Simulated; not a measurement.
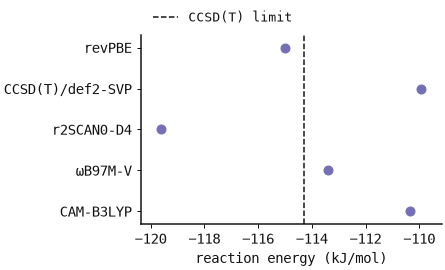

Electronic reaction energy of CH₇NOSn (C[O][SnH2][NH2]) + HBr (Br) → CH₅BrOSn (C[O][SnH2][Br]) + NH₃ (N) (SMILES in brackets) at several levels (functionals in def2-TZVPP unless a basis is named), isolated molecules at PBE0-D4 triple-zeta geometries, minima by their frequencies, no zero-point or thermal terms. The line is frozen-core CCSD(T) at the basis limit (MP2 extrapolated from triple and quadruple zeta, plus CCSD(T) less MP2 in a smaller set). No dispersion term is added to revPBE and CAM-B3LYP. The distance of CCSD(T)/def2-SVP to the limit includes basis error. Core potentials past Kr. The limit lies 8.2 kJ/mol from CCSD(T)/def2-TZVPP, so the line itself is uncertain by a part of that.

What do zero-point energy and temperature add?

Answer. Zero-point change 11.1 kJ/mol; at 298.15 K and 1 bar the CCSD(T) limit plus thermal terms gives an enthalpy of reaction of −103.3 and a free energy of −103.8 kJ/mol (harmonic PBE0-D4 modes, ideal gas).

Give the values.

Answer.
| level | kJ/mol | less CCSD(T) limit |
| --- | --- | --- |
| revPBE | −115.0 | −0.7 |
| CCSD(T)/def2-SVP | −109.9 | 4.4 |
| r2SCAN0-D4 | −119.6 | −5.3 |
| ωB97M-V | −113.4 | 0.9 |
| CAM-B3LYP | −110.4 | 4.0 |
| CCSD(T) limit | −114.3 | 0.0 |

Caveats: no scalar relativity up to krypton; outer-core shells are correlated without core-valence functions, which makes the correlated values less sure; spin-orbit coupling is left out, and with Sn it can shift these values; one conformer of each flexible molecule.
